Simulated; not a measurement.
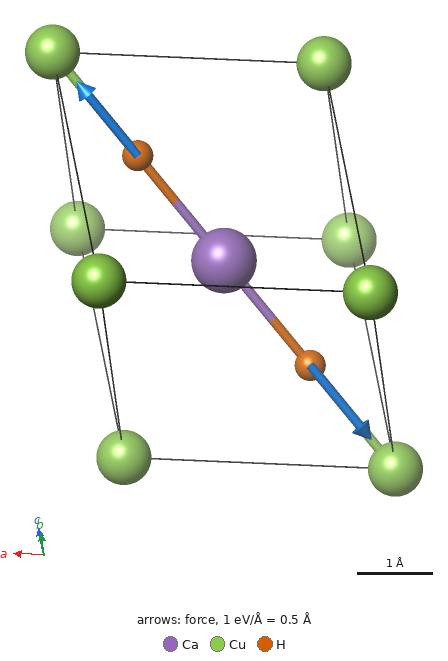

Starting geometry of crystalline CaCuH2 (a generated structure, set up in R-3m) (coarse preliminary run) with the computed forces as blue arrows. The picture is a ball-and-stick view of the cell of the calculation, seen from a free direction.

Method: DFT PBE, scalar-relativistic, plane waves, PAW. (plane-wave cutoff 420 eV; k-point mesh 6 × 6 × 6; occupations gaussian; smearing width 0.1 eV; no spin polarisation; cell and atoms relaxed; force threshold 0.04 eV/Å; at most 70 steps)

What follows when this structure is relaxed?

Answer. It isn't relaxed: the largest force vector, on H atoms, is 2.64 eV/Å. The atoms end up moving mostly along the starting forces (cosine between the two patterns 1.00). The energy falls by 467 meV per atom in 20 accepted moves (24 points after the start). The largest force component goes from 2.6 to 0.013 eV/Å. The pressure goes from 7.49 to −0.07 GPa. At 4 points the geometry stayed and the basis and grid were re-selected for the new cell (energy shift of 25.5 meV per atom at most each time). The largest moves relative to the cell, 1.68 Å, are those of H atoms. Cu and Ca stay in place. The drawn cell changes as follows: a = b = c 3.670 → 4.884 Å (+33.1 %), α 80.2° → 47.1°, β 80.2° → 47.1°, γ 80.2° → 47.1°; the volume changes by +20.4 %. Among the contacts that change: Ca–H 1.851 → 4.952 Å, Ca–H 2.795 → 2.337 Å, Cu–H 1.830 → 1.547 Å, Ca–Cu 2.992 → 3.126 Å. Near contacts open: Ca–H (1.85 → 4.95 Å). The space group stays R-3m (No. 166).

The PBE cell relaxation behind this (4 atoms in its input) took 34 s (wall time) on one thread of Intel Xeon 6975P-C (Granite Rapids), with a peak memory of 0.44 GiB. The command was `dft run input.yaml --threads 1 --pin off --max-ram 2048MiB --backend cpu --events-out ev --progress --plain --runs-dir out`. The host was shared, so the time is rough. The program was a development build.
